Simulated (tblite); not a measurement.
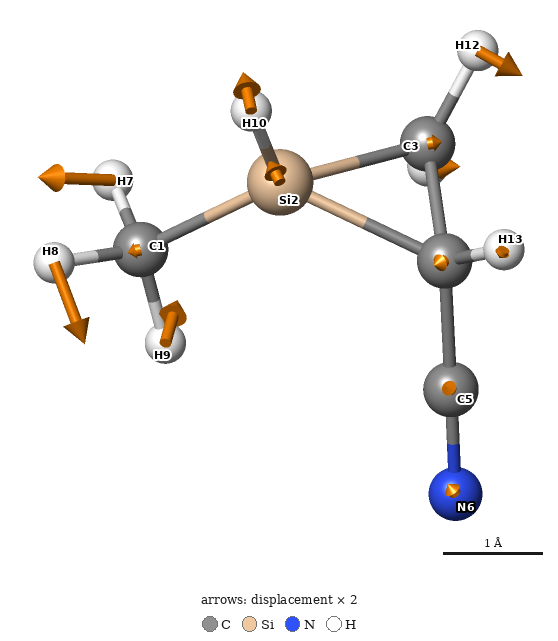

A relaxation of C$_{4}$H$_{7}$NSi. The starting structure is drawn; orange arrows show the displacements, 2 times their true length. The two geometries are superimposed by the best rigid fit.

Style: ball-and-stick. Shown at a tilt.

All numbers below come from GFN2-xTB geometry optimisation, gas phase in tblite 0.8.0. 

What happened in the run?

The largest move after the best rigid fit is that of an H atom, 0.48 Å. Largest moves by element: H 0.48 Å, Si 0.15 Å, C 0.08 Å, N 0.07 Å. Near-neighbour distances that change, for instance: C–Si 1.853 → 1.917 Å, C–H 1.137 → 1.084 Å, C–Si 1.827 → 1.879 Å, C–C 1.499 → 1.549 Å. Bond angles that change, for instance: Si–C–H 114.6° → 121.6°, Si–C–H 113.6° → 119.4°, C–Si–C 114.6° → 119.3°. Groups turn about C–Si by about 30°. Over 94 geometry steps the energy falls by 40.7 kJ/mol.

The GFN2-xTB geometry optimisation behind this (13 atoms in its input) took 0.81 s (wall time) on one thread of Arm Neoverse N1, with a peak memory of 0.18 GiB. The host was shared with other jobs, which can slow a run.
